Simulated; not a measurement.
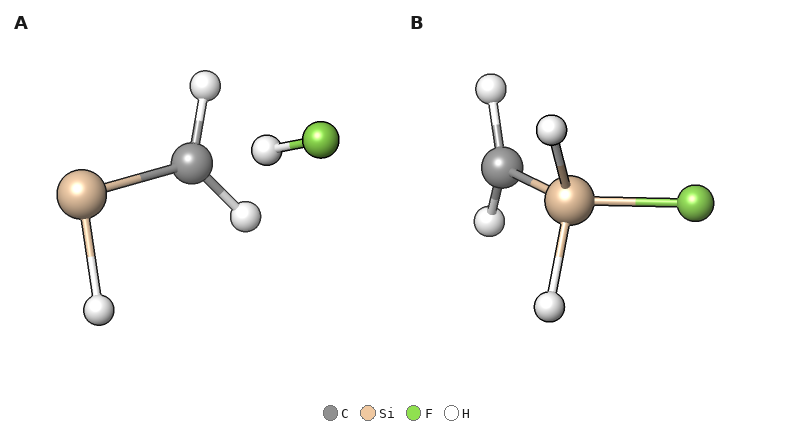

2 stationary structures of one formula. State: charge −1, singlet. Geometries: PBE0-D4/def2-TZVPD. Electronic energies: PBE0-D4/def2-TZVPPD, without zero-point energy. No frequency run is at hand to confirm each as a minimum. Each is one conformer, not always the lowest.

Which is lowest in energy, and by how much?

B is lowest (Cs); A lies 1.762 eV above it (C1).

Give E(B) − E(A) in eV at these levels too: RHF-CCSD(T) (frozen core)/def2-TZVPPD; r2SCAN-D4/def2-TZVPPD; ωB97M-V/def2-TZVPPD; PBE-D4/def2-TZVPPD; PBE0-D4/def2-TZVPPD; B3LYP-D4/def2-TZVPPD; PBE0-D4/def2-TZVPD.

```csv
level,E(B) − E(A) (eV)
RHF-CCSD(T) (frozen core)/def2-TZVPPD,−1.788
r2SCAN-D4/def2-TZVPPD,−1.863
ωB97M-V/def2-TZVPPD,−1.863
PBE-D4/def2-TZVPPD,−1.590
PBE0-D4/def2-TZVPPD,−1.762
B3LYP-D4/def2-TZVPPD,−1.782
PBE0-D4/def2-TZVPD,−1.792
```

Cost: 14 timed runs behind this (inputs of 7 atoms) needed 2 to 54 s of wall time each (median 5.7 s), on 2 threads of Arm Neoverse V2. The hosts were shared with other jobs. The program was a development build.
